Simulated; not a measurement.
Geometry relaxation of GaH$_{3}$Cl$_{2}$O

System: GaH$_{3}$Cl$_{2}$O.
Method: RKS PBE-D4/def2-SVP.

The input holds or restrains some coordinates. It belongs to a series of runs on one base structure; here: pulled along the bonds that form and break, towards end A. Figures and captions count atoms from 1; the log counts them from 0 in places.

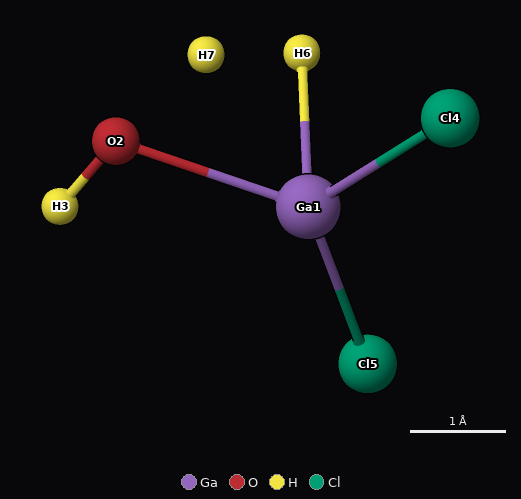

The structure as given in the input (ball-and-stick view, seen at a tilt; atoms are numbered from 1 in the order of the input). Sticks mark near contacts. Bond lengths as drawn: Cl–Ga 2.24 Å, Ga–H 1.87 Å, Ga–O 2.14 Å and H–O 1.01 Å.

## Key numbers

```csv
quantity,value
outcome,converged under the restraints of the input
total energy,−79485.6265 eV
mean-field energy,−79485.4561 eV
"largest force (length of the vector) at the end, held atoms and coordinates included",1.947 eV/Å
hardware,"2 threads of Intel Xeon (Granite Rapids), 32 GiB of memory available, shared host"
wall time,9.3 s (CPU time 17 s)
peak memory,0.16 GiB
```

## The input
```yaml
crystal:
  periodic: [false, false, false]
  atoms:
    - { symbol: Ga, position_ang: [0.0, 0.0, 0.0] }
    - { symbol: O, position_ang: [0.0, 0.0, 2.14] }
    - { symbol: H, position_ang: [-0.9095, -0.2814, 2.4771] }
    - { symbol: Cl, position_ang: [1.9398, 0.0, -1.12] }
    - { symbol: Cl, position_ang: [-1.9398, 0.0, -1.12] }
    - { symbol: H, position_ang: [0.3988, 1.7292, 0.5897] }
    - { symbol: H, position_ang: [0.3085, 1.3378, 1.5381] }
basis:
  gaussian: { orbitals: def2-SVP }
hamiltonian:
  xc: pbe
  dispersion: d4
relax:
  f_tol: 0.15
  max_steps: 25
  restrain:
    - { distance: [0, 5], at: 2.77, k: 30.0 }
    - { distance: [6, 1], at: 2.21, k: 30.0 }
    - { distance: [0, 1], at: 1.79, k: 30.0 }
    - { distance: [6, 5], at: 0.66, k: 30.0 }
output:
  orbitals: {}
```

Launch command:
```bash
dft run input.yaml --threads 2 --pin off --max-ram 3072MiB --backend cpu --events-out ev --progress --plain --runs-dir out
```

## Output
```
The last accepted step is kept in [file] (removed where the run ends without a failure and the disk answers)
Engine: dft, x86_64-unknown-linux-gnu
Functional definition: PBE
  parameter kappa = 0.804
  parameter beta = 0.06672455060314922
  exchange = pbe_x(kappa = kappa, mu = beta*pi^2/3)
  correlation = pbe_c(beta = beta)
1062 factors; their error is unknown
mean field evaluation 1: about -79476.8860 eV, gradient 6.4e1 eV
mean field evaluation 2: about -79350.4357 eV, gradient 1.9e2 eV
mean field evaluation 4: about -79483.3116 eV, gradient 2.0e1 eV
mean field evaluation 8: about -79484.1447 eV, gradient 2.9e-1 eV
mean field evaluation 16: about -79484.0878 eV, gradient 1.3e-3 eV
mean field -79484.08780620 eV, -2920.9863506280 hartree, gradient 4.6e-5 eV, S^2 0.000000; 0 other end points of the search recorded, 0 dependent functions left out
the calculation of the forces begins
reference -79484.08784279 eV, -2920.9863519726 hartree; 38, 38 occupied and 59, 59 virtual orbitals, 1062 factors
relax step   1: F+E_penalty+E_count = -79484.26592294 eV  Δ(F+E_penalty+E_count) = +0.000e0 eV  max|allowed force component| = 1.698e0 eV/Å  E_restraint = 23.62202312 eV  max|allowed force component, restraints' pulls added| = 2.411e1 eV/Å  Δτ_max = 0.0000 Å  (29 SCF iters, accepted)
  distance Ga 0 - H 5 = 1.8700 Å
  distance H 6 - O 1 = 1.4991 Å
  distance Ga 0 - O 1 = 2.1400 Å
  distance H 6 - H 5 = 1.0300 Å
these checks for a lower state are left out or cut short: starts, cluster_reference, orbital_swaps, neighbouring_geometries, increment
1062 factors; their error is unknown
mean field -79484.55675554 eV, -2921.0035841986 hartree, gradient 1.2e-5 eV, S^2 0.000000; 0 other end points of the search recorded, 0 dependent functions left out
the calculation of the forces begins
reference -79484.55679152 eV, -2921.0035855206 hartree; 38, 38 occupied and 59, 59 virtual orbitals, 1062 factors
relax step   2: F+E_penalty+E_count = -79484.72530460 eV  Δ(F+E_penalty+E_count) = -4.594e-1 eV  max|allowed force component| = 2.015e0 eV/Å  E_restraint = 9.63731748 eV  max|allowed force component, restraints' pulls added| = 1.559e1 eV/Å  Δτ_max = 0.1949 Å  (33 SCF iters, accepted)
  distance Ga 0 - H 5 = 2.1947 Å
  distance H 6 - O 1 = 1.7516 Å
  distance Ga 0 - O 1 = 2.0546 Å
  distance H 6 - H 5 = 0.8373 Å
these checks for a lower state are left out or cut short: starts, cluster_reference, orbital_swaps, neighbouring_geometries, increment
1062 factors; their error is unknown
mean field evaluation 32: about -79484.8625 eV, gradient 5.5e-2 eV
mean field -79484.86252332 eV, -2921.0148209571 hartree, gradient 1.3e-5 eV, S^2 0.000000; 0 other end points of the search recorded, 0 dependent functions left out
the calculation of the forces begins
reference -79484.86255855 eV, -2921.0148222519 hartree; 38, 38 occupied and 59, 59 virtual orbitals, 1062 factors
relax step   3: F+E_penalty+E_count = -79485.02922740 eV  Δ(F+E_penalty+E_count) = -3.039e-1 eV  max|allowed force component| = 2.033e0 eV/Å  E_restraint = 1.73492238 eV  max|allowed force component, restraints' pulls added| = 8.243e0 eV/Å  Δτ_max = 0.1946 Å  (35 SCF iters, accepted)
  distance Ga 0 - H 5 = 2.5019 Å
  distance H 6 - O 1 = 2.0552 Å
  distance Ga 0 - O 1 = 1.9199 Å
  distance H 6 - H 5 = 0.7141 Å
these checks for a lower state are left out or cut short: starts, cluster_reference, orbital_swaps, neighbouring_geometries, increment
1062 factors; their error is unknown
mean field -79485.28400803 eV, -2921.0303102347 hartree, gradient 2.2e-5 eV, S^2 0.000000; 0 other end points of the search recorded, 0 dependent functions left out
the calculation of the forces begins
reference -79485.28404311 eV, -2921.0303115239 hartree; 38, 38 occupied and 59, 59 virtual orbitals, 1062 factors
relax step   4: F+E_penalty+E_count = -79485.45509552 eV  Δ(F+E_penalty+E_count) = -4.259e-1 eV  max|allowed force component| = 1.916e0 eV/Å  E_restraint = 0.05458141 eV  max|allowed force component, restraints' pulls added| = 1.414e0 eV/Å  Δτ_max = 0.1982 Å  (34 SCF iters, accepted)
  distance Ga 0 - H 5 = 2.7475 Å
  distance H 6 - O 1 = 2.2350 Å
  distance Ga 0 - O 1 = 1.7803 Å
  distance H 6 - H 5 = 0.7091 Å
these checks for a lower state are left out or cut short: starts, cluster_reference, orbital_swaps, neighbouring_geometries, increment
1062 factors; their error is unknown
mean field -79485.42035667 eV, -2921.0353209545 hartree, gradient 2.2e-5 eV, S^2 0.000000; 0 other end points of the search recorded, 0 dependent functions left out
the calculation of the forces begins
reference -79485.42039240 eV, -2921.0353222675 hartree; 38, 38 occupied and 59, 59 virtual orbitals, 1062 factors
relax step   5: F+E_penalty+E_count = -79485.58999101 eV  Δ(F+E_penalty+E_count) = -1.349e-1 eV  max|allowed force component| = 1.496e0 eV/Å  E_restraint = 0.06878361 eV  max|allowed force component, restraints' pulls added| = 7.996e-1 eV/Å  Δτ_max = 0.1993 Å  (29 SCF iters, accepted)
  distance Ga 0 - H 5 = 2.7557 Å
  distance H 6 - O 1 = 2.2289 Å
  distance Ga 0 - O 1 = 1.7860 Å
  distance H 6 - H 5 = 0.7233 Å
these checks for a lower state are left out or cut short: starts, cluster_reference, orbital_swaps, neighbouring_geometries, increment
1062 factors; their error is unknown
mean field -79485.45750725 eV, -2921.0366862134 hartree, gradient 1.2e-5 eV, S^2 0.000000; 0 other end points of the search recorded, 0 dependent functions left out
the calculation of the forces begins
reference -79485.45754319 eV, -2921.0366875341 hartree; 38, 38 occupied and 59, 59 virtual orbitals, 1062 factors
relax step   6: F+E_penalty+E_count = -79485.62756359 eV  Δ(F+E_penalty+E_count) = -3.757e-2 eV  max|allowed force component| = 1.345e0 eV/Å  E_restraint = 0.07715314 eV  max|allowed force component, restraints' pulls added| = 4.895e-1 eV/Å  Δτ_max = 0.0704 Å  (29 SCF iters, accepted)
  distance Ga 0 - H 5 = 2.7756 Å
  distance H 6 - O 1 = 2.2230 Å
  distance Ga 0 - O 1 = 1.7871 Å
  distance H 6 - H 5 = 0.7302 Å
these checks for a lower state are left out or cut short: starts, cluster_reference, orbital_swaps, neighbouring_geometries, increment
1062 factors; their error is unknown
mean field evaluation 64: about -79485.4554 eV, gradient 1.1e-5 eV
mean field -79485.45544162 eV, -2921.0366103029 hartree, gradient 1.1e-5 eV, S^2 0.000000; 0 other end points of the search recorded, 0 dependent functions left out
the calculation of the forces begins
reference -79485.45547748 eV, -2921.0366116206 hartree; 38, 38 occupied and 59, 59 virtual orbitals, 1062 factors
relax step   7: F+E_penalty+E_count = -79485.62575056 eV  Δ(F+E_penalty+E_count) = +1.813e-3 eV  max|allowed force component| = 1.455e0 eV/Å  E_restraint = 0.06787622 eV  max|allowed force component, restraints' pulls added| = 3.114e-1 eV/Å  Δτ_max = 0.0559 Å  (29 SCF iters, accepted)
  distance Ga 0 - H 5 = 2.7736 Å
  distance H 6 - O 1 = 2.2209 Å
  distance Ga 0 - O 1 = 1.7867 Å
  distance H 6 - H 5 = 0.7262 Å
these checks for a lower state are left out or cut short: starts, cluster_reference, orbital_swaps, neighbouring_geometries, increment
1062 factors; their error is unknown
mean field -79485.45611410 eV, -2921.0366350159 hartree, gradient 2.2e-5 eV, S^2 0.000000; 0 other end points of the search recorded, 0 dependent functions left out
the calculation of the forces begins
reference -79485.45614997 eV, -2921.0366363343 hartree; 38, 38 occupied and 59, 59 virtual orbitals, 1062 factors
relax step   8: F+E_penalty+E_count = -79485.62645512 eV  Δ(F+E_penalty+E_count) = -7.046e-4 eV  max|allowed force component| = 1.526e0 eV/Å  E_restraint = 0.06335837 eV  max|allowed force component, restraints' pulls added| = 4.030e-2 eV/Å  Δτ_max = 0.0358 Å  (28 SCF iters, accepted)
```

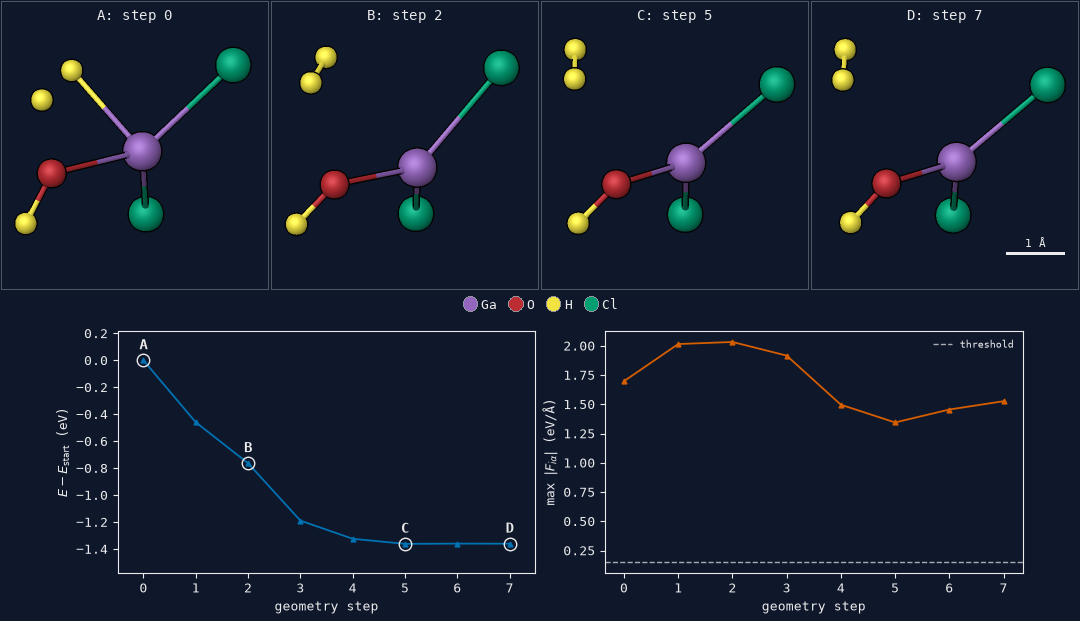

Frames of the restrained relaxation (ball-and-stick view, seen at a tilt) above the curves, on which the letters mark them (the first geometry is step 0 here and step 1 in the log).

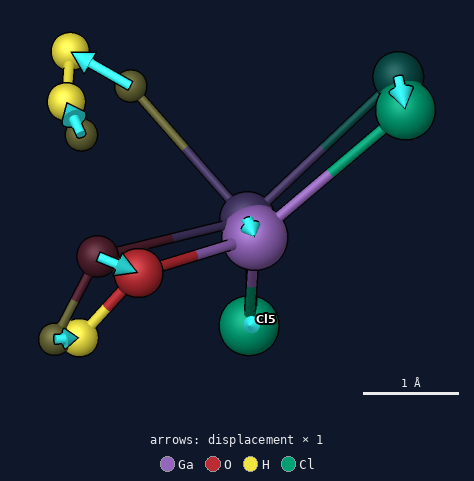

Start (faint) and end (solid) with the displacements as teal arrows, at true length (ball-and-stick view, seen at a tilt). The two geometries are laid on each other by the best rigid fit. H6 moves most after the best rigid fit: 0.73 Å. By element the largest moves are H 0.73 Å, O 0.46 Å, Cl 0.38 Å, Ga 0.24 Å. Among the contacts that change: Ga1–H6 1.870 → 2.771 Å, Ga1–O2 2.140 → 1.791 Å, H6–H7 1.030 → 0.724 Å, Ga1–Cl4 2.240 → 2.137 Å. New bonds form: H6–H7 (1.03 → 0.72 Å). The energy falls by 1.361 eV in 7 geometry steps. Largest force component: 1.7 eV/Å at the start, 1.5 eV/Å at the end. (Atoms are counted from 1 in the order of the input.)

```
  distance Ga 0 - H 5 = 2.7706 Å
  distance H 6 - O 1 = 2.2179 Å
  distance Ga 0 - O 1 = 1.7912 Å
  distance H 6 - H 5 = 0.7245 Å
1062 factors; their error is unknown
mean field -79485.45611410 eV, -2921.0366350159 hartree, gradient 2.2e-5 eV, S^2 0.000000; 1 other end points of the search recorded, 0 dependent functions left out
the calculation of the forces begins
reference -79485.45614997 eV, -2921.0366363343 hartree; 38, 38 occupied and 59, 59 virtual orbitals, 1062 factors
Total energy: -79485.62649099 eV, -2921.0428962512 hartree
Atom 0 at    -0.018147    -0.236575     0.069027 Å, force     0.024370    -0.015835    -0.082868 eV/Å
Atom 1 at     0.042206    -0.356810     1.855201 Å, force    -0.010846    -0.232572     0.082123 eV/Å
Atom 2 at    -0.858266    -0.356957     2.232050 Å, force    -0.034574    -0.002281     0.028550 eV/Å
Atom 3 at     1.815618    -0.385261    -1.018412 Å, force    -0.008327     0.001844     0.007598 eV/Å
Atom 4 at    -1.885608    -0.034558    -0.977254 Å, force    -0.002749     0.001500     0.010890 eV/Å
Atom 5 at     0.383785     2.360147     0.947484 Å, force     0.177700     1.526450    -1.195772 eV/Å
Atom 6 at     0.318212     1.795614     1.396804 Å, force    -0.145574    -1.279107     1.149479 eV/Å
Dipole moment:    -0.259301     0.050058     0.230505 e Å
```

## Trajectory as extended XYZ (Å, eV, eV/Å), 8 frames, from step=1 to step=8
```
7
Properties=species:S:1:pos:R:3:forces:R:3 step=1 energy=-79484.26592
Ga    0.0000    0.0000    0.0000    0.2817   0.8609   0.9248
O     0.0000    0.0000    2.1400   -0.8596  -0.6230  -1.6976
H    -0.9095   -0.2814    2.4771    1.0767   0.5362  -0.3260
Cl    1.9398    0.0000   -1.1200   -0.9135  -0.4437   0.4934
Cl   -1.9398    0.0000   -1.1200    0.9716  -0.1710   0.7135
H     0.3988    1.7292    0.5897   -0.0592  -0.0575   1.3950
H     0.3085    1.3378    1.5381   -0.4976  -0.1019  -1.5031
7
Properties=species:S:1:pos:R:3:forces:R:3 step=2 energy=-79484.72530
Ga   -0.0291   -0.1550    0.0321    0.4090   0.7638   1.4352
O    -0.0203   -0.1157    2.0863   -0.3626  -0.7352  -2.0151
H    -0.9140   -0.2821    2.4790    0.3661  -0.0584  -0.4051
Cl    1.9254   -0.0073   -1.1119   -1.2862  -0.3658   0.7733
Cl   -1.9319   -0.0041   -1.1130    0.8563  -0.1955   0.5924
H     0.4335    1.8819    0.7057    0.0393   0.0598   0.5132
H     0.3341    1.4678    1.4267   -0.0219   0.5312  -0.8939
7
Properties=species:S:1:pos:R:3:forces:R:3 step=3 energy=-79485.02923
Ga   -0.0599   -0.3179    0.0870    0.4876   0.9985   0.6988
O    -0.0449   -0.2592    2.0059   -0.0914  -0.5734  -1.4968
H    -0.9179   -0.2932    2.4661    0.2450  -0.1189  -0.5914
Cl    1.8914   -0.0143   -1.0898   -1.4765  -0.4929   0.9808
Cl   -1.9146   -0.0082   -1.1013    0.7703  -0.3113   0.5727
H     0.4668    2.0305    0.7703    0.3872   1.5626  -2.0328
H     0.3768    1.6479    1.3665   -0.3222  -1.0646   1.8688
7
Properties=species:S:1:pos:R:3:forces:R:3 step=4 energy=-79485.45510
Ga   -0.0829   -0.3702    0.1096    0.3853   0.7290  -0.8658
O    -0.0244   -0.3650    1.8889   -0.4192  -0.3423   0.6241
H    -0.8943   -0.3051    2.3555    0.4567  -0.1163  -0.4631
Cl    1.7957   -0.0969   -1.0073   -0.6859  -0.3518   0.4744
Cl   -1.8910   -0.0619   -1.0618    0.2359  -0.2244   0.2714
H     0.5063    2.2125    0.8384    0.4363   1.6925  -1.9163
H     0.3883    1.7723    1.3817   -0.4092  -1.3866   1.8753
7
Properties=species:S:1:pos:R:3:forces:R:3 step=5 energy=-79485.58999
Ga   -0.0530   -0.2620    0.0949    0.3573   0.1534  -0.5543
O     0.0056   -0.3518    1.8777   -0.4313  -0.3002   0.4756
H    -0.8762   -0.3891    2.3242    0.4870   0.0234  -0.4136
Cl    1.8174   -0.2937   -1.0293   -0.5329  -0.0583   0.3871
Cl   -1.8804   -0.0385   -1.0362    0.1013  -0.0604   0.1438
H     0.4118    2.3324    0.8993    0.1312   1.4964  -1.2883
H     0.3727    1.7883    1.3743   -0.1125  -1.2544   1.2497
7
Properties=species:S:1:pos:R:3:forces:R:3 step=6 energy=-79485.62756
Ga   -0.0363   -0.2384    0.0726    0.1132  -0.0038  -0.2351
O     0.0306   -0.3645    1.8539   -0.4534  -0.2321   0.4598
H    -0.8559   -0.3616    2.2915    0.4809   0.0016  -0.3634
Cl    1.8121   -0.3632   -1.0189   -0.1618  -0.0028   0.1250
Cl   -1.8788   -0.0364   -1.0192   -0.0008  -0.0022   0.0490
H     0.3747    2.3654    0.9416    0.0759   1.3448  -1.0234
H     0.3514    1.7844    1.3834   -0.0540  -1.1055   0.9881
7
Properties=species:S:1:pos:R:3:forces:R:3 step=7 energy=-79485.62575
Ga    0.0035   -0.2452    0.0777   -0.0430   0.0192  -0.2032
O     0.0270   -0.3510    1.8611   -0.0562  -0.2631   0.2810
H    -0.8747   -0.3669    2.2448    0.1377   0.0117  -0.1342
Cl    1.8164   -0.3939   -1.0531   -0.0580  -0.0005   0.1090
Cl   -1.8642   -0.0232   -0.9669   -0.0146  -0.0075  -0.0052
H     0.3706    2.3644    0.9427    0.1471   1.4552  -1.1615
H     0.3192    1.8015    1.3986   -0.1130  -1.2149   1.1141
7
Properties=species:S:1:pos:R:3:forces:R:3 step=8 energy=-79485.62646
Ga   -0.0181   -0.2366    0.0690    0.0244  -0.0158  -0.0829
O     0.0422   -0.3568    1.8552   -0.0108  -0.2326   0.0821
H    -0.8583   -0.3570    2.2321   -0.0346  -0.0023   0.0285
Cl    1.8156   -0.3853   -1.0184   -0.0083   0.0018   0.0076
Cl   -1.8856   -0.0346   -0.9773   -0.0027   0.0015   0.0109
H     0.3838    2.3601    0.9475    0.1777   1.5265  -1.1958
H     0.3182    1.7956    1.3968   -0.1456  -1.2791   1.1495
```

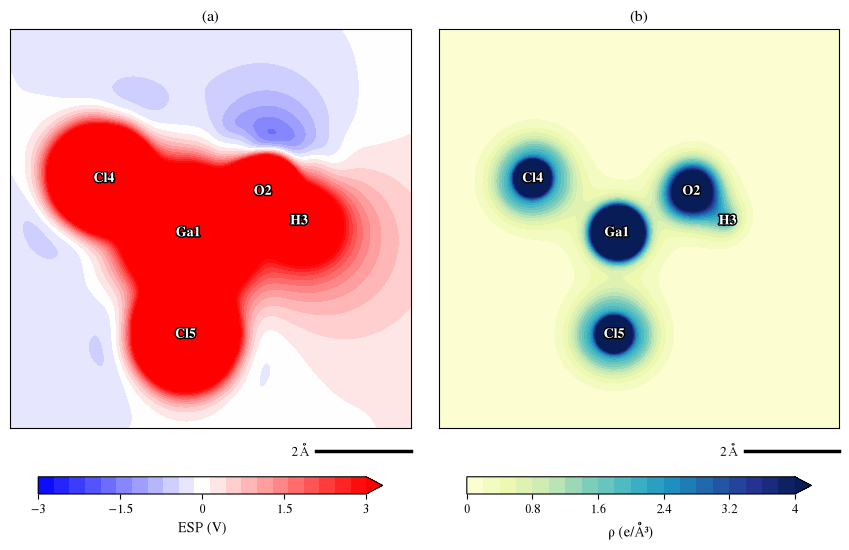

(a) electrostatic potential; (b) total electron density on the plane of atoms O2, Ga1 and Cl4.

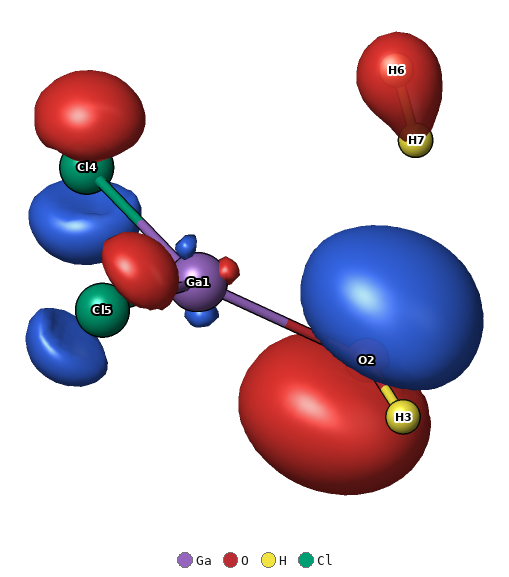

The HOMO at ±0.15 Å⁻³ᐟ² (blue and red are the two phases), seen at a tilt. Its energy is −7.56 eV.

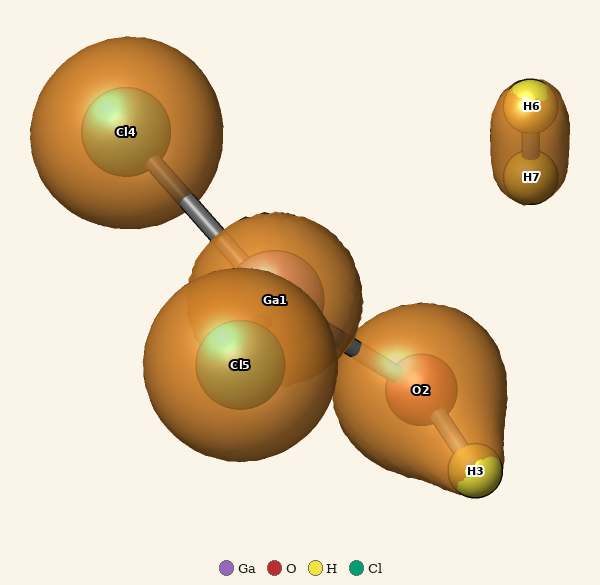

Isosurface of the total electron density at 1 e/Å³ (orange), seen at a tilt. At this value the surface falls into five separate pieces. It is pinched off along the Ga···H (2.45 Å), Ga–O (1.79 Å) and Ga–Cl (2.14 Å) contacts. On the grid the lowest density along these lines, outside the cores, is 0.11 e/Å³ (Ga···H, 2.45 Å), 0.85 e/Å³ (Ga–O, 1.79 Å), 0.64 e/Å³ (Ga–Cl, 2.14 Å) and 1.8 e/Å³ (H–H, 0.72 Å).
